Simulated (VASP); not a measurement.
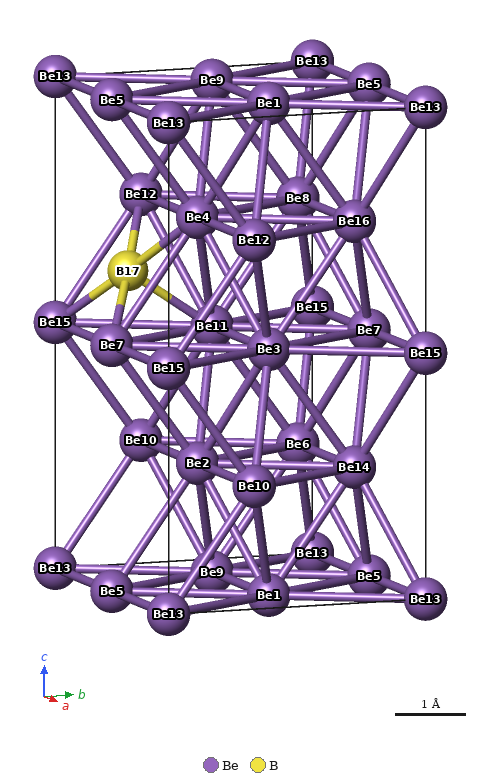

**Figure 1.** The structure as given in the input (ball-and-stick view of the cell of the calculation, seen slightly off an axis; atoms are numbered from 1 in the order of the input). Near neighbours in the crystal (not all of them lie inside the picture): Be has 12 Be at 2.23 to 2.29 Å; Be has 1 B at 1.55 to 1.65 Å and 12 Be at 2.23 to 2.29 Å; B has 6 Be at 1.55 to 1.65 Å.

## Geometry relaxation, with input and output: Be$_{16}$B (part 1 of 4)

System: Be$_{16}$B (defect cell, 17 atoms in the cell).
Method: Kohn-Sham DFT of a periodic cell, PBE with D3(BJ), VASP PAW PBE potentials, recommended, no spin polarisation (VASP 6.6.1).

It belongs to a series of runs on one base structure; here: start relaxed.

### OSZICAR
```
N       E                     dE             d eps       ncg     rms          rms(c)
DAV:   1     0.611503926659E+02    0.61150E+02   -0.14109E+04   520   0.114E+03
DAV:   2    -0.600618531384E+02   -0.12121E+03   -0.11531E+03   710   0.204E+02
DAV:   3    -0.668770924500E+02   -0.68152E+01   -0.66239E+01   688   0.437E+01
DAV:   4    -0.669681489563E+02   -0.91057E-01   -0.90730E-01   656   0.592E+00
DAV:   5    -0.669692273051E+02   -0.10783E-02   -0.10779E-02   662   0.575E-01    0.101E+01
DAV:   6    -0.608937604249E+02    0.60755E+01   -0.13773E+01   556   0.245E+01    0.321E+00
DAV:   7    -0.611032503178E+02   -0.20949E+00   -0.59322E+00   588   0.122E+01    0.225E+00
DAV:   8    -0.610409038770E+02    0.62346E-01   -0.18006E-01   684   0.299E+00    0.129E+00
DAV:   9    -0.610196184906E+02    0.21285E-01   -0.49979E-02   638   0.153E+00    0.189E-01
DAV:  10    -0.610189268868E+02    0.69160E-03   -0.17448E-03   668   0.251E-01    0.708E-02
DAV:  11    -0.610189034197E+02    0.23467E-04   -0.56629E-04   614   0.115E-01    0.172E-02
DAV:  12    -0.610188928352E+02    0.10584E-04   -0.56055E-05   604   0.430E-02    0.440E-03
DAV:  13    -0.610188939535E+02   -0.11183E-05   -0.87164E-06   664   0.172E-02    0.991E-04
DAV:  14    -0.610188941504E+02   -0.19694E-06   -0.92896E-08   434   0.196E-03    0.380E-04
DAV:  15    -0.610188942231E+02   -0.72627E-07   -0.14126E-08   320   0.924E-04
   1 F= -.67037239E+02 E0= -.67025696E+02  d E =-.670372E+02
       N       E                     dE             d eps       ncg     rms          rms(c)
DAV:   1    -0.633612656486E+02   -0.23424E+01   -0.81713E+01   524   0.469E+01    0.438E+00
DAV:   2    -0.623153875599E+02    0.10459E+01   -0.49757E+00   594   0.143E+01    0.134E+00
DAV:   3    -0.622852411471E+02    0.30146E-01   -0.66005E-01   656   0.458E+00    0.766E-01
DAV:   4    -0.622747085323E+02    0.10533E-01   -0.58203E-02   632   0.128E+00    0.312E-01
DAV:   5    -0.622742029955E+02    0.50554E-03   -0.10162E-02   662   0.513E-01    0.963E-02
DAV:   6    -0.622742665234E+02   -0.63528E-04   -0.76326E-04   640   0.158E-01    0.393E-02
DAV:   7    -0.622742748475E+02   -0.83242E-05   -0.51952E-05   688   0.475E-02    0.647E-03
DAV:   8    -0.622742740453E+02    0.80225E-06   -0.31928E-06   624   0.963E-03    0.232E-03
DAV:   9    -0.622742738960E+02    0.14926E-06   -0.36003E-07   608   0.327E-03    0.534E-04
DAV:  10    -0.622742738907E+02    0.52831E-08   -0.42715E-08   328   0.121E-03
   2 F= -.68293286E+02 E0= -.68268539E+02  d E =-.125605E+01
       N       E                     dE             d eps       ncg     rms          rms(c)
DAV:   1    -0.624251954749E+02   -0.15092E+00   -0.43918E+00   524   0.105E+01    0.977E-01
DAV:   2    -0.623674130998E+02    0.57782E-01   -0.22157E-01   584   0.303E+00    0.301E-01
DAV:   3    -0.623663419891E+02    0.10711E-02   -0.41505E-02   652   0.103E+00    0.135E-01
DAV:   4    -0.623659813466E+02    0.36064E-03   -0.25913E-03   646   0.303E-01    0.686E-02
DAV:   5    -0.623659344505E+02    0.46896E-04   -0.61117E-04   630   0.134E-01    0.153E-02
DAV:   6    -0.623659342828E+02    0.16770E-06   -0.48466E-05   654   0.404E-02    0.609E-03
DAV:   7    -0.623659343050E+02   -0.22221E-07   -0.30790E-06   670   0.115E-02    0.123E-03
DAV:   8    -0.623659342578E+02    0.47207E-07   -0.29913E-07   580   0.313E-03
   3 F= -.68384757E+02 E0= -.68363106E+02  d E =-.134752E+01
       N       E                     dE             d eps       ncg     rms          rms(c)
DAV:   1    -0.627969226725E+02   -0.43099E+00   -0.23049E+01   520   0.249E+01    0.189E+00
DAV:   2    -0.626099144084E+02    0.18701E+00   -0.94175E-01   598   0.634E+00    0.741E-01
DAV:   3    -0.625956995486E+02    0.14215E-01   -0.12355E-01   676   0.194E+00    0.360E-01
DAV:   4    -0.625929764795E+02    0.27231E-02   -0.14980E-02   630   0.610E-01    0.122E-01
DAV:   5    -0.625929164752E+02    0.60004E-04   -0.21004E-03   660   0.246E-01    0.433E-02
DAV:   6    -0.625929200670E+02   -0.35918E-05   -0.20452E-04   628   0.792E-02    0.172E-02
DAV:   7    -0.625929217607E+02   -0.16937E-05   -0.15965E-05   672   0.267E-02    0.330E-03
DAV:   8    -0.625929215396E+02    0.22113E-06   -0.10950E-06   654   0.600E-03    0.123E-03
DAV:   9    -0.625929214939E+02    0.45712E-07   -0.12633E-07   424   0.206E-03
   4 F= -.68612009E+02 E0= -.68588487E+02  d E =-.227252E+00
       N       E                     dE             d eps       ncg     rms          rms(c)
DAV:   1    -0.626624419536E+02   -0.69520E-01   -0.22058E+00   520   0.755E+00    0.598E-01
DAV:   2    -0.626435661265E+02    0.18876E-01   -0.90391E-02   590   0.190E+00    0.215E-01
DAV:   3    -0.626425536595E+02    0.10125E-02   -0.12675E-02   660   0.595E-01    0.926E-02
DAV:   4    -0.626423786021E+02    0.17506E-03   -0.11083E-03   638   0.174E-01    0.360E-02
DAV:   5    -0.626423670009E+02    0.11601E-04   -0.16891E-04   652   0.718E-02    0.112E-02
DAV:   6    -0.626423670683E+02   -0.67342E-07   -0.17620E-05   636   0.233E-02    0.400E-03
DAV:   7    -0.626423669987E+02    0.69604E-07   -0.12768E-06   688   0.752E-03    0.818E-04
DAV:   8    -0.626423669625E+02    0.36162E-07   -0.89833E-08   374   0.193E-03
   5 F= -.68661289E+02 E0= -.68638029E+02  d E =-.276531E+00
       N       E                     dE             d eps       ncg     rms          rms(c)
DAV:   1    -0.626990569641E+02   -0.56690E-01   -0.78851E-01   532   0.436E+00    0.325E-01
DAV:   2    -0.626926829848E+02    0.63740E-02   -0.33193E-02   588   0.107E+00    0.134E-01
DAV:   3    -0.626920318368E+02    0.65115E-03   -0.35449E-03   666   0.298E-01    0.474E-02
DAV:   4    -0.626919925974E+02    0.39239E-04   -0.55818E-04   648   0.116E-01    0.159E-02
DAV:   5    -0.626919841752E+02    0.84222E-05   -0.64164E-05   648   0.458E-02    0.387E-03
DAV:   6    -0.626919839779E+02    0.19731E-06   -0.70513E-06   648   0.147E-02    0.153E-03
DAV:   7    -0.626919839869E+02   -0.90704E-08   -0.33294E-07   660   0.315E-03
   6 F= -.68710763E+02 E0= -.68689717E+02  d E =-.494742E-01
       N       E                     dE             d eps       ncg     rms          rms(c)
DAV:   1    -0.627202704531E+02   -0.28286E-01   -0.10111E+00   532   0.494E+00    0.356E-01
DAV:   2    -0.627126921290E+02    0.75783E-02   -0.41598E-02   588   0.120E+00    0.150E-01
DAV:   3    -0.627118395045E+02    0.85262E-03   -0.45009E-03   676   0.334E-01    0.519E-02
DAV:   4    -0.627117955073E+02    0.43997E-04   -0.68636E-04   640   0.129E-01    0.177E-02
DAV:   5    -0.627117864955E+02    0.90118E-05   -0.78231E-05   652   0.503E-02    0.430E-03
DAV:   6    -0.627117861351E+02    0.36044E-06   -0.91916E-06   648   0.167E-02    0.162E-03
DAV:   7    -0.627117862138E+02   -0.78673E-07   -0.34637E-07   622   0.337E-03
   7 F= -.68730517E+02 E0= -.68712084E+02  d E =-.692283E-01
       N       E                     dE             d eps       ncg     rms          rms(c)
DAV:   1    -0.627284934945E+02   -0.16707E-01   -0.58419E-01   530   0.396E+00    0.208E-01
DAV:   2    -0.627268585403E+02    0.16350E-02   -0.16432E-02   670   0.719E-01    0.107E-01
DAV:   3    -0.627263394290E+02    0.51911E-03   -0.19892E-03   600   0.217E-01    0.253E-02
DAV:   4    -0.627263487050E+02   -0.92761E-05   -0.30879E-04   664   0.831E-02    0.104E-02
DAV:   5    -0.627263487260E+02   -0.20932E-07   -0.11391E-05   662   0.193E-02    0.373E-03
DAV:   6    -0.627263488967E+02   -0.17073E-06   -0.13433E-06   640   0.619E-03    0.158E-03
DAV:   7    -0.627263489944E+02   -0.97686E-07   -0.93729E-08   368   0.193E-03
   8 F= -.68745158E+02 E0= -.68727033E+02  d E =-.146412E-01
       N       E                     dE             d eps       ncg     rms          rms(c)
DAV:   1    -0.627269370993E+02   -0.58820E-03   -0.28420E-02   536   0.871E-01    0.460E-02
DAV:   2    -0.627268565329E+02    0.80566E-04   -0.79718E-04   670   0.158E-01    0.236E-02
DAV:   3    -0.627268317805E+02    0.24752E-04   -0.96707E-05   586   0.478E-02    0.561E-03
DAV:   4    -0.627268323707E+02   -0.59011E-06   -0.15028E-05   664   0.184E-02    0.229E-03
DAV:   5    -0.627268324668E+02   -0.96144E-07   -0.54969E-07   622   0.427E-03
   9 F= -.68745661E+02 E0= -.68727563E+02  d E =-.151441E-01
       N       E                     dE             d eps       ncg     rms          rms(c)
DAV:   1    -0.627377187280E+02   -0.10886E-01   -0.49638E-01   524   0.361E+00    0.200E-01
DAV:   2    -0.627361110772E+02    0.16077E-02   -0.13006E-02   670   0.625E-01    0.100E-01
DAV:   3    -0.627356065956E+02    0.50448E-03   -0.19240E-03   608   0.204E-01    0.201E-02
DAV:   4    -0.627356165732E+02   -0.99776E-05   -0.24075E-04   648   0.770E-02    0.879E-03
DAV:   5    -0.627356169130E+02   -0.33985E-06   -0.72125E-06   672   0.146E-02    0.362E-03
DAV:   6    -0.627356172170E+02   -0.30395E-06   -0.54396E-07   648   0.414E-03    0.135E-03
DAV:   7    -0.627356173220E+02   -0.10501E-06   -0.37593E-08   330   0.128E-03    0.298E-04
DAV:   8    -0.627356173359E+02   -0.13926E-07   -0.12876E-08   338   0.644E-04
  10 F= -.68754514E+02 E0= -.68736220E+02  d E =-.885294E-02
       N       E                     dE             d eps       ncg     rms          rms(c)
DAV:   1    -0.627356250863E+02   -0.77643E-05   -0.26642E-04   540   0.835E-02    0.466E-03
DAV:   2    -0.627356241400E+02    0.94632E-06   -0.69837E-06   654   0.144E-02    0.233E-03
DAV:   3    -0.627356238032E+02    0.33680E-06   -0.10468E-06   618   0.476E-03    0.467E-04
DAV:   4    -0.627356237947E+02    0.84726E-08   -0.12741E-07   386   0.179E-03
  11 F= -.68754519E+02 E0= -.68736231E+02  d E =-.885783E-02
```

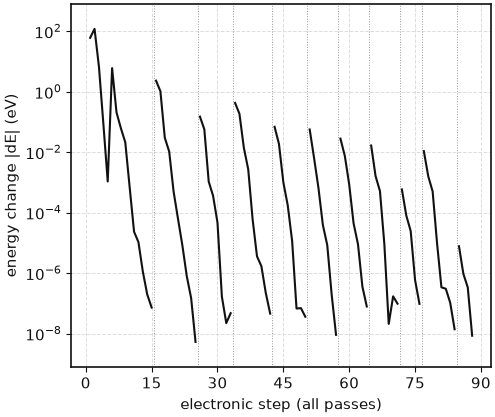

**Figure 2.** Convergence of the self-consistent field: energy change |dE| against the electronic step. Each stretch between dotted lines is the SCF of one geometry step of a relaxation. The 11 ionic steps take 4 to 15 electronic steps each. The density is held fixed in the first few steps, and dE rises again when its update begins.

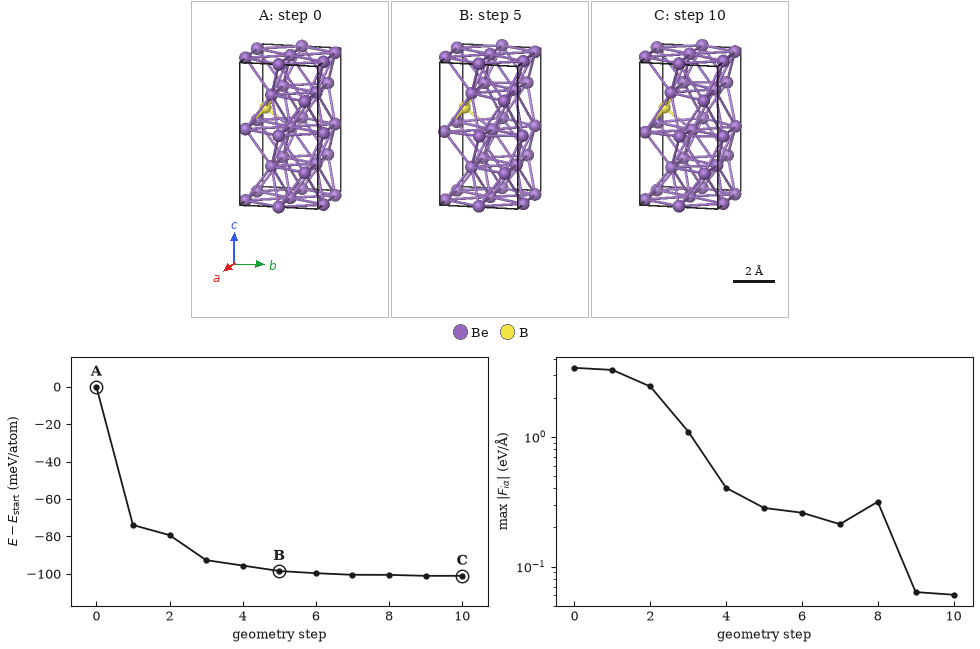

**Figure 3.** Frames of the relaxation (ball-and-stick view of the cell of the calculation (origin shifted), seen slightly off an axis) above the curves, on which the letters mark them (steps are counted from 0).

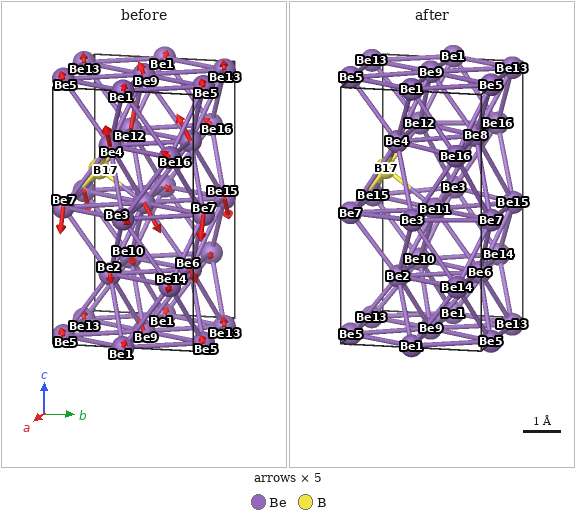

**Figure 4.** Before (left) and after (right) the relaxation, at one scale (ball-and-stick view of the cell of the calculation (origin shifted), seen slightly off an axis). The red arrows give the displacements, magnified 5 times. The energy falls by 101 meV per atom in 10 geometry steps. The largest force component goes from 3.4 to 0.061 eV/Å. The largest move is that of Be11, 0.19 Å. By element the largest moves are Be 0.19 Å, B 0.05 Å. The cell stays as it was. Distances before and after: Be11–Be12 2.229 → 2.572 Å, Be4–Be11 2.229 → 2.548 Å, Be7–Be8 2.229 → 2.535 Å, Be12–Be15 2.229 → 2.469 Å. Among the angles that change: Be7–B17–Be8 85.1° → 92.1°, Be11–B17–Be15 94.8° → 88.0°, Be8–B17–Be15 87.9° → 92.8°. (Atoms are counted from 1 in the order of the input.)

### Parts of OUTCAR
```
SYSTEM = Be16B
   EDIFF = 1E-7
   EDIFFG = -0.08
   ENCUT = 520
   GGA = PE
   IBRION = 2
   ISIF = 2
   ISMEAR = -1
   IVDW = 12
   LASPH = .TRUE.
   LREAL = Auto
   NELM = 80
   NSW = 45
   PREC = Accurate
 IVDW          = 12
 VDW_S6        =  1.00000000  s6, scaling of the dipole-dipole dispersion
 VDW_S8        =  0.78750002  s8, scaling of the dipole-quadrupole dispersion
 VDW_A1        =  0.42890000  a1, scaling of the critical radii
 VDW_A2        =  4.44070005  a2, offset of the critical radii
 VDW_RADIUS    = 50.20216178  two-body interaction cutoff (in Angstroms)
 VDW_CNRADIUS  = 21.16708996  CN, coordination number cutoff (in Angstroms)

 ion  position               nearest neighbor table
   1  0.750  0.500  0.000-  14 2.23  16 2.23   2 2.23   4 2.23  10 2.23  12 2.23   9 2.29  13 2.29
                             5 2.29   9 2.29  13 2.29   5 2.29
   2  0.500  0.333  0.250-   5 2.23   7 2.23   1 2.23   3 2.23   9 2.23  11 2.23  10 2.29  14 2.29
                             6 2.29  10 2.29  14 2.29   6 2.29
   3  0.750  0.500  0.500-  14 2.23  16 2.23   2 2.23   4 2.23  10 2.23  12 2.23  15 2.29  11 2.29
                             7 2.29  11 2.29  15 2.29   7 2.29
   4  0.500  0.333  0.750-  17 1.64   7 2.23   5 2.23   3 2.23   1 2.23  11 2.23   9 2.23  16 2.29
                            12 2.29   8 2.29  12 2.29  16 2.29   8 2.29
   5  0.500  0.000  0.000-   2 2.23   4 2.23   6 2.23   8 2.23  14 2.23  16 2.23   1 2.29  13 2.29
                             9 2.29  13 2.29   9 2.29   1 2.29
   6  0.250  0.833  0.250-   9 2.23  11 2.23   5 2.23   7 2.23  13 2.23  15 2.23  14 2.29   2 2.29
                            10 2.29  14 2.29  10 2.29   2 2.29
   7  0.500  0.000  0.500-  17 1.65   4 2.23   2 2.23   8 2.23   6 2.23  16 2.23  14 2.23   3 2.29
                            15 2.29  11 2.29  15 2.29  11 2.29   3 2.29
   8  0.250  0.833  0.750-  17 1.65  11 2.23   9 2.23   7 2.23   5 2.23  15 2.23  13 2.23  16 2.29
                             4 2.29  12 2.29  16 2.29  12 2.29   4 2.29
   9  0.250  0.500  0.000-   6 2.23   8 2.23  10 2.23  12 2.23   2 2.23   4 2.23   1 2.29   5 2.29
                            13 2.29   1 2.29  13 2.29   5 2.29
  10  0.000  0.333  0.250-  13 2.23  15 2.23   9 2.23  11 2.23   1 2.23   3 2.23   2 2.29   6 2.29
                            14 2.29   2 2.29  14 2.29   6 2.29
  11  0.250  0.500  0.500-  17 1.55   8 2.23   6 2.23  12 2.23  10 2.23   4 2.23   2 2.23   3 2.29
                             7 2.29  15 2.29   3 2.29  15 2.29   7 2.29
  12  0.000  0.333  0.750-  17 1.55  15 2.23  13 2.23  11 2.23   9 2.23   3 2.23   1 2.23   8 2.29
                             4 2.29  16 2.29   4 2.29  16 2.29   8 2.29
  13  0.000  0.000  0.000-  10 2.23  12 2.23  14 2.23  16 2.23   6 2.23   8 2.23   5 2.29   9 2.29
                             1 2.29   5 2.29   9 2.29   1 2.29
  14  0.750  0.833  0.250-   1 2.23   3 2.23  13 2.23  15 2.23   5 2.23   7 2.23   6 2.29  10 2.29
                             2 2.29   6 2.29  10 2.29   2 2.29
  15  0.000  0.000  0.500-  17 1.56  12 2.23  10 2.23  16 2.23  14 2.23   8 2.23   6 2.23   7 2.29
                            11 2.29   3 2.29   7 2.29  11 2.29   3 2.29
  16  0.750  0.833  0.750-   1 2.23   3 2.23  13 2.23  15 2.23   5 2.23   7 2.23   8 2.29  12 2.29
                             4 2.29   8 2.29  12 2.29   4 2.29
  17  0.237  0.178  0.622-  11 1.55  12 1.55  15 1.56   4 1.64   7 1.65   8 1.65
```

The PBE+D3(BJ) relaxation behind this (17 atoms in its input) took 3.9 min of wall time on one MPI rank of Intel Xeon Platinum 8559C (Emerald Rapids). The command was `mpirun -np 1 vasp_std > vasp.out`. The host was shared with other jobs, which can slow a run.
